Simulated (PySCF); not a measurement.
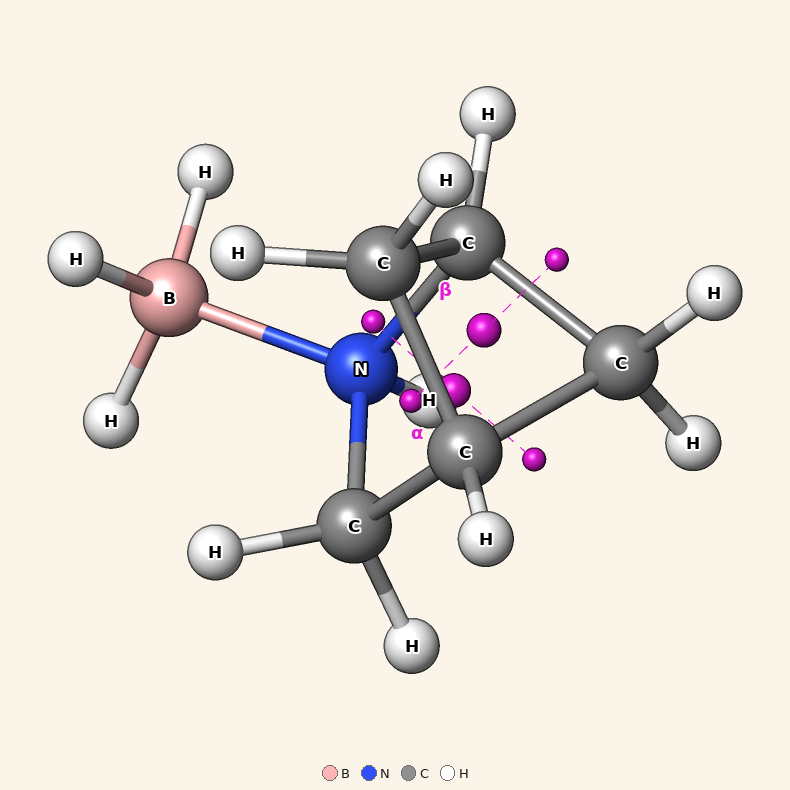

The small points mark where nucleus-independent chemical shifts (NICS) were computed: at the centre of each lettered ring and 1 Å above and below it. The computed structure is the end point of a GFN2-xTB optimisation. No frequency run is at hand to confirm it as a minimum. Method: GIAO PBE0/pcSseg-1 NMR shielding, non-relativistic, gas phase (PySCF 2.14.0).

Give NICS(0), NICS(1) and the out-of-plane component NICS(1)zz for each ring (means of the two sides).

```tsv
ring	members	NICS(0)	NICS(1)	NICS(1)zz
α	C4N	−8.2	−12.6	−14.3
β	C4	−10.9	−9.1	−11.6
```

Values in ppm.

The geometry is semi-empirical. Around B such bond lengths and angles can be off by a tenth of an ångström or more and by several degrees, and values that hang on the shape move with them.

The PBE0/pcSseg-1 NMR shielding run behind this (19 atoms in its input) took 46 s of wall time on one thread of Arm Neoverse N1, with a peak memory of 0.87 GiB. The host was shared, so the time is rough.
